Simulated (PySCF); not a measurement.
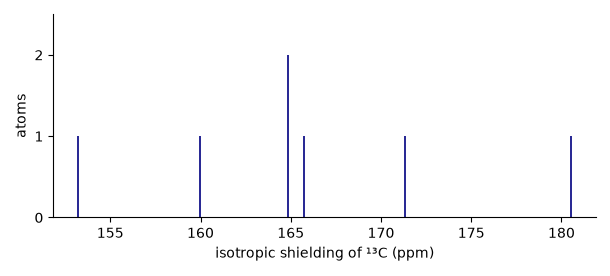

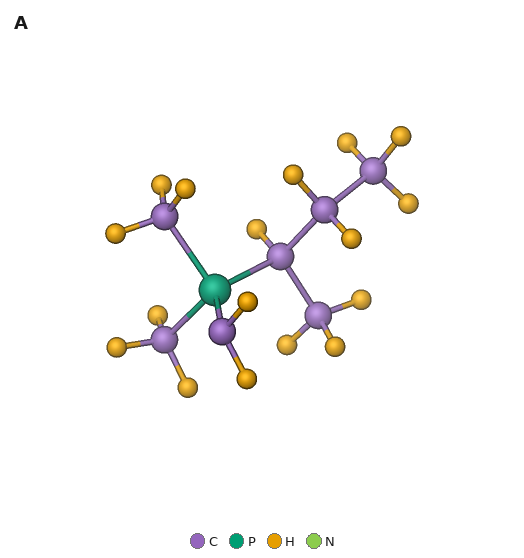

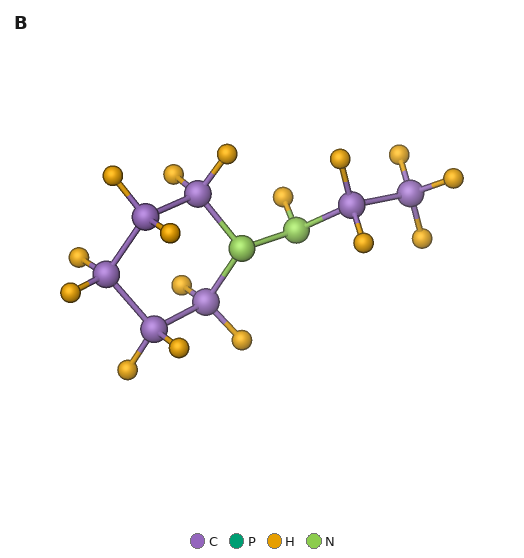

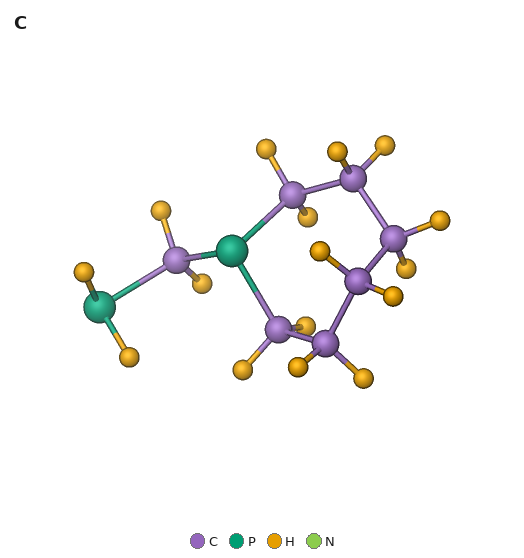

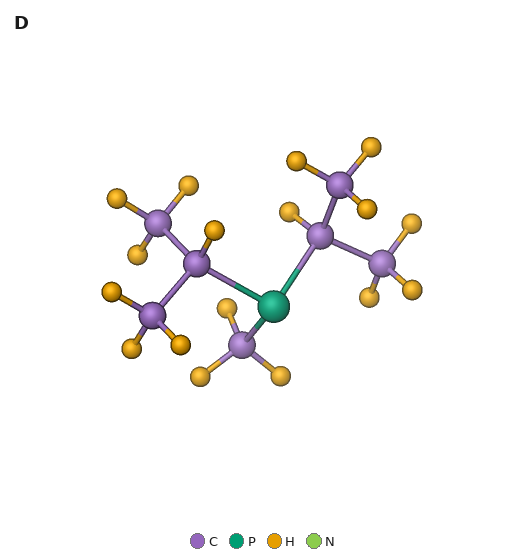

The sticks are computed shieldings of one of the molecules, for one fixed geometry (GFN2-xTB) with near-equal lines merged to their mean. Low shielding means a high chemical shift. Method: GIAO PBE0/pcSseg-1 NMR shielding, non-relativistic, gas phase (PySCF 2.14.0).

Question: Match the spectrum to a structure.

Answer: D, `CC(C)P(C)C(C)C`. Its 7 C atoms give lines at 153.2, 160.0, 164.8 (2 atoms), 165.8, 171.3, 180.5 ppm.

The geometry is semi-empirical. Around P such bond lengths and angles can be off by a tenth of an ångström or more and by several degrees, and values that hang on the shape move with them.

Run times: 4 timed runs behind this (PBE0/pcSseg-1 NMR shielding; inputs of 25 atoms) took 2.2 to 2.7 min of wall time each, on one thread (processor not recorded).
